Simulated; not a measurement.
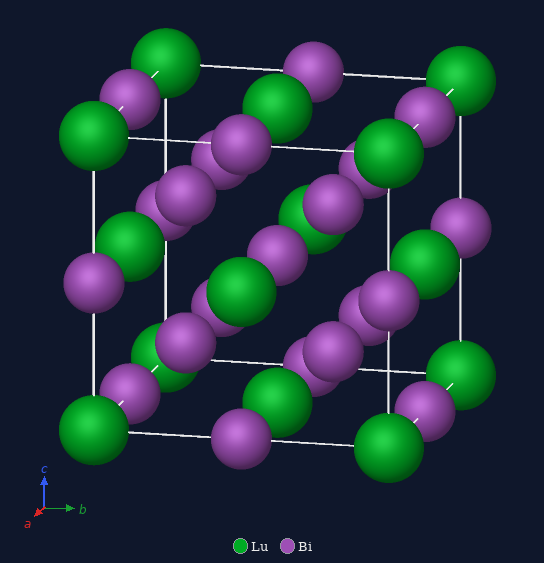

Shown here is a spheres-only view of the crystal, taken slightly off an axis. The conventional unit cell is drawn as a box. Cell: a = 7.88 Å, b = 7.88 Å, c = 7.88 Å, α = 90.00°, β = 90.00°, γ = 90.00°.

The model was built from a structure type filled with these elements by a generator (whether the compound takes this form wasn't checked). Earlier steps of the study, as a rule a relaxation of our own, may have changed the cell and positions, so they can lie some per cent off the listed ones. It went into a calculation with the program.

What is this?

Answer. Formula: LuBi₃. The atoms follow space group Fm-3m (No. 225); the Bravais lattice is face-centred cubic. The prototype is D0₃ (BiF₃ or Fe₃Al type). Atoms per cell: 16 (4 Lu, 12 Bi).

All computed values are from the program, DFT PBE, scalar-relativistic, plane waves, PAW. Settings: a kinetic-energy cutoff of 420 eV, k-points about 0.14 Å⁻¹ apart, Gaussian smearing of 0.1 eV, no spin polarisation.

What does the calculation say: metal or gapped?

Answer. A metal: bands cross the Fermi level.

Give the Bader charge of each element.

Answer. Lu +1.31 e; Bi -0.68 to +0.05 e.

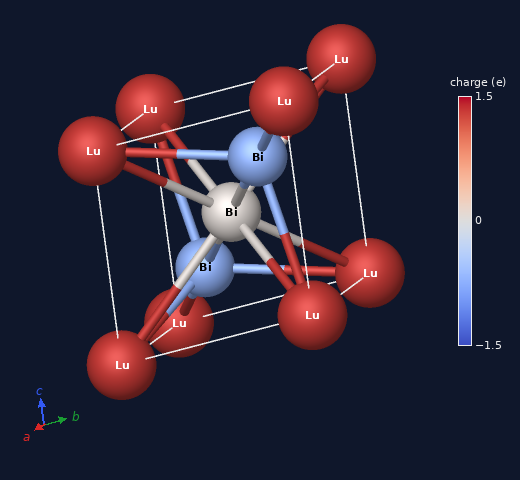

The atoms coloured by those charges. The run's cell of 4 atoms is drawn, so axes and origin can differ from the first picture.

Can this geometry be taken as optimised?

Answer. Yes. All forces vanish to within 0.01 eV/Å. The pressure is 0.0 GPa, close to zero.

The PBE single point behind this (4 atoms in its input) needed 54 s on one thread of Intel Xeon at 2.7 GHz, with a peak memory of 0.61 GiB. Launch command: `dft run input.yaml --threads 1 --pin off --max-ram 2560MiB --backend cpu --events-out ev --progress --plain --runs-dir out`. The host was shared with other jobs. The program was a development build.
